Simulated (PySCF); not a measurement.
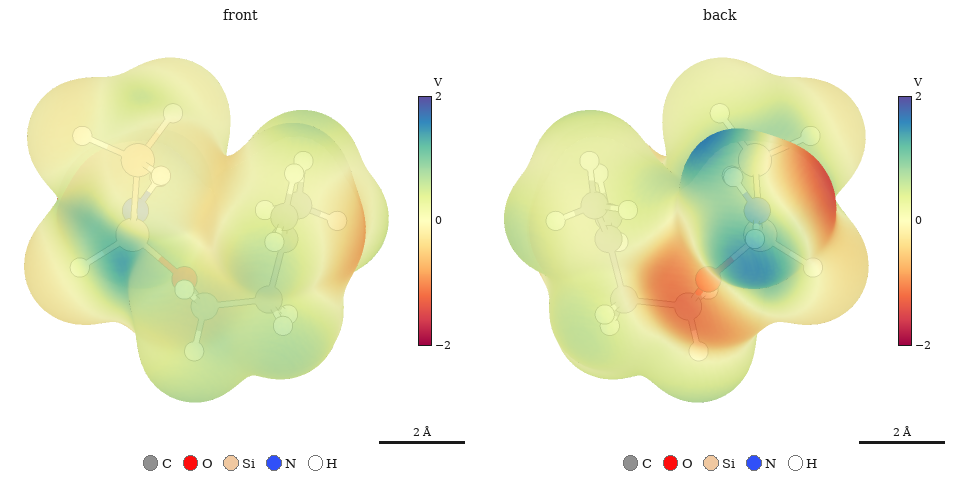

Figure. C5H15NOSi2. The molecular electrostatic potential painted on the density surface at 0.002 e/bohr³, seen from the front and from behind; red is negative and blue positive.

Geometry: GFN2-xTB.

Level of theory: PySCF, PBE0/pcSseg-1, SCF density, gas phase, non-relativistic.

| atom | x (Å) | y (Å) | z (Å) |
| --- | --- | --- | --- |
| C | 2.4506 | 0.7223 | 0.2807 |
| C | 1.7729 | -0.3928 | 0.0601 |
| C | 1.5027 | -0.9196 | -1.3143 |
| C | 1.1909 | -1.1972 | 1.1925 |
| C | -0.1826 | -0.6510 | 1.6066 |
| O | -1.1138 | -0.8257 | 0.5851 |
| Si | -2.1527 | 0.2407 | -0.0917 |
| N | -2.8702 | -0.5615 | -1.4353 |
| Si | -1.1188 | 2.1673 | -0.7990 |
| H | 2.6396 | 1.0846 | 1.2776 |
| H | 2.8444 | 1.3188 | -0.5241 |
| H | 1.8337 | -0.2194 | -2.0769 |
| H | 2.0242 | -1.8668 | -1.4571 |
| H | 0.4373 | -1.1071 | -1.4349 |
| H | 1.0706 | -2.2389 | 0.8912 |
| H | 1.8443 | -1.1548 | 2.0656 |
| H | -0.5407 | -1.1914 | 2.4927 |
| H | -0.0880 | 0.4104 | 1.8664 |
| H | -3.2660 | 0.4274 | 0.8535 |
| H | -2.4215 | -0.5286 | -2.3351 |
| H | -3.2750 | -1.4729 | -1.2941 |
| H | -0.0115 | 2.5820 | 0.0742 |
| H | -0.5386 | 2.0888 | -2.1475 |
| H | -2.0435 | 3.3051 | -0.8269 |

Describe the electrostatic potential map.

The most negative region (about −1.3 V) lies over N8, the most positive (about +1.5 V) over H20 and H21. N8 is a likely acceptor of a hydrogen bond.

How polar is the molecule by this calculation?

Its dipole moment is 1.22 D.

Run time: the PBE0/pcSseg-1 NMR shielding run behind this (24 atoms in its input) needed 82 s of wall time on one thread of Arm Neoverse V1, with a peak memory of 1.1 GiB. The host was shared, so the time is rough.
